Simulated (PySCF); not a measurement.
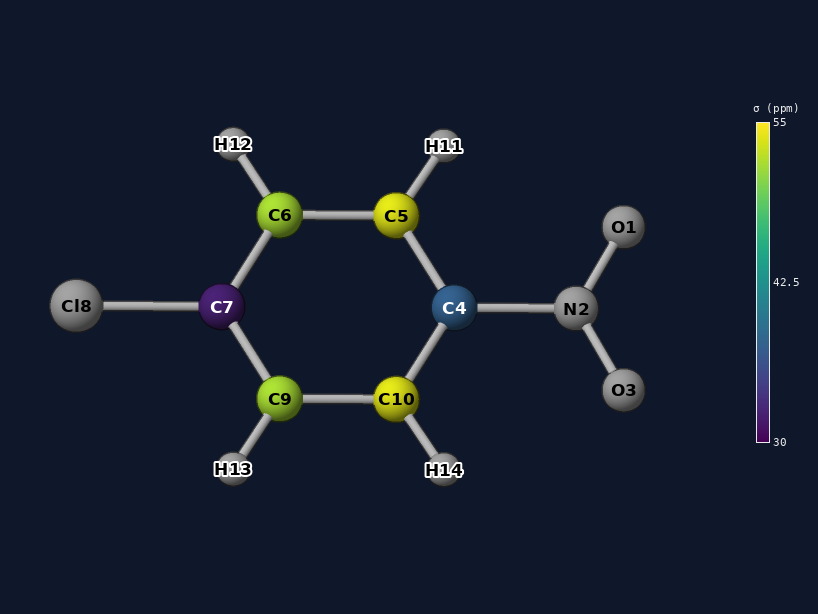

Atoms are coloured by their isotropic NMR shieldings (C only, the others grey). The geometry was computed by an optimisation with GFN2-xTB. No frequency run is at hand to confirm it as a minimum. Level of theory: GIAO PBE0/pcSseg-1 NMR shielding, non-relativistic, gas phase (PySCF 2.14.0).

**Which C atom is the most shielded (lowest chemical shift)?**

C5, C10 (53.7 ppm).

**Which C atom is the least shielded (highest chemical shift)?**

C7 (32.3 ppm).

**How wide is the range of C shifts?**

21.4 ppm.

List the isotropic NMR shieldings of the C atoms.

```
atom  σ (ppm)
  C4     37.6
  C5     53.7
  C6     51.7
  C7     32.3
  C9     51.7
 C10     53.7
```

Timing: the PBE0/pcSseg-1 NMR shielding run behind this (14 atoms in its input) took 52 s of wall time on one thread of Intel Xeon Platinum 8375C, with a peak memory of 0.84 GiB. The host was shared with other jobs, which can slow a run.
